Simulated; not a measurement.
Run report: YbNi$_{2}$B$_{2}$C, geometry relaxation (part 1 of 4)

System: YbNi$_{2}$B$_{2}$C (I4/mmm, 6 atoms in the cell).
Method: DFT r2SCAN, scalar-relativistic, plane waves, PAW, spin-polarised.

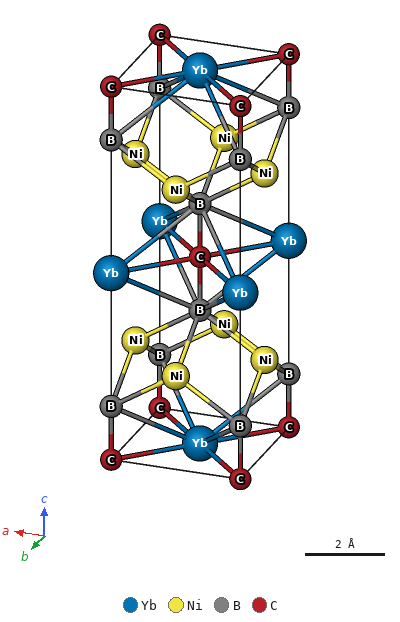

**Figure 1.** The input geometry (ball-and-stick view of the cell 2 times as large as that of the calculation, set on its symmetry axes, seen at an oblique angle).

**Input**
```yaml
crystal:
  lattice:
    - [-1.7474458914, 1.7474458914, 5.1598416976]
    - [1.7474458914, -1.7474458914, 5.1598416976]
    - [1.7474458914, 1.7474458914, -5.1598416976]
  atoms:
    - { symbol: Yb, position: [0.5, 0.5, 0.0] }
    - { symbol: Ni, position: [0.75, 0.25, 0.5], spin: 0.05 }
    - { symbol: Ni, position: [0.25, 0.75, 0.5], spin: 0.05 }
    - { symbol: B, position: [0.1428353791, 0.1428353791, 0.0] }
    - { symbol: B, position: [0.8571646209, 0.8571646209, 0.0] }
    - { symbol: C, position: [0.0, 0.0, 0.0] }
basis:
  ecutwfc: 500
  ecutrho_ratio: 4
kpoints:
  mp_grid: { grid: [16, 16, 16] }
hamiltonian:
  xc: r2scan
scf:
  occupations: { method: gaussian, width: 0.05 }
output:
  forces: true
  stress: true
  eigenvalues: true
  populations: true
magnetization:
  spin_polarized: true
relax:
  f_tol: 0.01
  max_steps: 40
  cell: { stress_tol: 0.1, fix: [volume] }
```

Launched with:
```bash
dft run input.yaml --threads 8 --pin off --max-ram 22528MiB --backend cpu --events-out ev --progress --plain --runs-dir out
```

**What the program printed**
```
basis.fft_grid_basis auto: the FFT boxes are laid along the combinations [[1, 0, 1], [0, 1, 1], [0, 0, 1]] of the cell's own vectors, 3.495, 3.495 and 5.721 Å long. The dense box has 27×27×45 points. Along the cell's own vectors, as sized, it would have 45×45×45, 2.78 times as many. Of the 16 symmetry operations that the crystal satisfies within crystal.symmetry.tolerance (time reversal apart; of a slab, those that keep its plane) the dense box along the cell's own vectors carries 16, and the one as laid loses 12 of those. basis.fft_grid_basis: typed keeps the cell's own vectors: state it where this run's energies or levels are differenced outside the engine with another run's, or held beside a run that keeps those vectors.
Yb: projections on atomic orbitals take those of the free atom [Kr 4d10] 4f14 5s2 5p6 5d0 6s2, of charge +0.00 (hamiltonian.pseudopotentials.projection_atoms); the dataset's partial waves leave at most 1.5e-4 of an orbital's norm unspanned inside its sphere
Engine: dft, aarch64-unknown-linux-gnu
Pseudopotentials: kind: paw
Pseudopotential: Yb, paw, valence charge 24, recommended cutoff 500 eV (meta_gga), Yb.paw
Pseudopotential: Ni, paw, valence charge 18, recommended cutoff 500 eV (meta_gga), Ni.paw
Pseudopotential: B, paw, valence charge 3, recommended cutoff 500 eV (meta_gga), B.paw
Pseudopotential: C, paw, valence charge 4, recommended cutoff 500 eV (meta_gga), C.paw
Functional definition: r2SCAN
  parameter k0 = 0.174
  parameter k1 = 0.065
  parameter a1 = 4.9479
  exchange = r2scan_x(k0 = k0, k1 = k1, a1 = a1)
  correlation = r2scan_c
Crystal: 6 atoms, lattice volume = 63.024 Å³
Basis set: ecut = 500 eV, 1615 PW (Γ), FFT grids on a1+a3, a2+a3, a3, exchange–correlation on 108×108×180 points (64 copies of the dense FFT grid, shifted against one another)
Bands: 43, of which v1, the nominal top of the filled ones, is band 35 counted from 1 (34 counted from 0)
Symmetry: 16 space group operations
Space group: I4/mmm (ITA 139), of the structure as read, at distance tolerance 4.0e-5 Å
Magnetic group: BNS 139.531 (UNI 1191), of the structure as read, at distance tolerance 4.0e-5 Å
k-points: 349 of 4096
Non-local potential: Yb, projectors of the file, l = 0: 3, l = 1: 2, l = 2: 2, l = 3: 3
Non-local potential: Ni, projectors of the file, l = 0: 3, l = 1: 2, l = 2: 3, l = 3: 1
Non-local potential: B, projectors of the file, l = 0: 2, l = 1: 2, l = 2: 1
Non-local potential: C, projectors of the file, l = 0: 2, l = 1: 2, l = 2: 1
PAW form: soft (Blöchl's): semilocal exchange-correlation on the pseudo side does not see the compensation charge
PAW frozen core: Yb, regenerated for the run's functional (the file was generated under x = pbe(κ = 0.804, μ = 0.2195149727645171), c = pbe(β = 0.06672455060314922))
PAW frozen core: Ni, regenerated for the run's functional (the file was generated under x = pbe(κ = 0.804, μ = 0.2195149727645171), c = pbe(β = 0.06672455060314922))
PAW frozen core: B, regenerated for the run's functional (the file was generated under x = pbe(κ = 0.804, μ = 0.2195149727645171), c = pbe(β = 0.06672455060314922))
PAW frozen core: C, regenerated for the run's functional (the file was generated under x = pbe(κ = 0.804, μ = 0.2195149727645171), c = pbe(β = 0.06672455060314922))
PAW one-centre angular grid: Yb, 2702 points (default); XC on 160 Gauss nodes
PAW one-centre angular grid: Ni, 590 points (default); XC on 160 Gauss nodes
PAW one-centre angular grid: B, 302 points (default); XC on 160 Gauss nodes
PAW one-centre angular grid: C, 302 points (default); XC on 239 of its mesh's 2573 points in the sphere
Initial density: superposition of atomic densities (chi_scale 0.1, normalization cell, long waves kept (reshape's long-wave potential 0.07 eV rms))
Starting moments: Σ|m| = 0.1 μB on 2 of 6 sites
Initial wavefunctions: pseudopotential atomic-orbital guess
Functional: x = r2scan, c = r2scan; τ floored in thin density (d = 2e-4 eV/Å³)
```

Time and hardware: the r2SCAN fixed-volume relaxation behind this (6 atoms in its input) needed 4.7 min of wall time on 8 threads of Arm Neoverse V1, with a peak memory of 2 GiB. The host was shared, and the program was a development build.
